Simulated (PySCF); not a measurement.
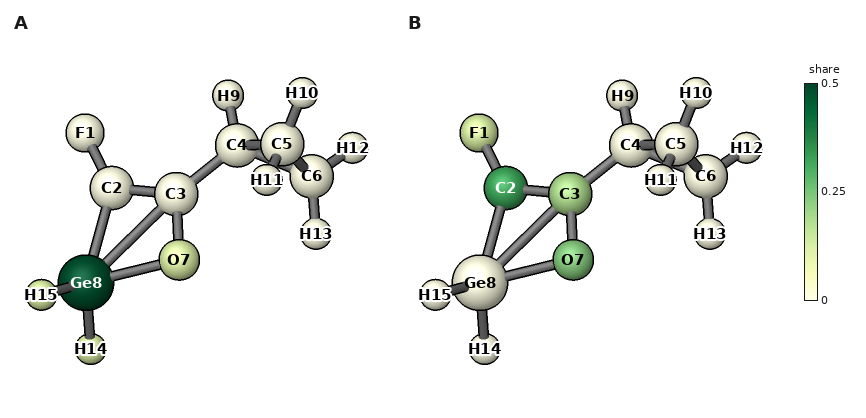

Each panel colours the atoms by their Löwdin share in one orbital (up to four of the largest shares; other atoms are shown as zero). The geometry was computed by an optimisation with GFN2-xTB. No frequency run is at hand to confirm it as a minimum. Method: PBE0/def2-SVPD (PySCF 2.14.0).

### The panels show the HOMO, LUMO, in some order. Which is which?

A: LUMO, −1.04 eV; Ge8 0.48, H15 0.12, H14 0.12, O7 0.11
B: HOMO, −6.12 eV; C2 0.32, O7 0.23, C3 0.18, F1 0.12

The geometry is semi-empirical. Around Ge such bond lengths and angles can be off by a tenth of an ångström or more and by several degrees, and values that hang on the shape move with them.

The TDDFT PBE0/def2-SVPD run behind this (15 atoms in its input) needed 2.4 min (wall time) on one thread of Intel Xeon at 2.5 GHz, with a peak memory of 0.96 GiB. The host was shared with other jobs.
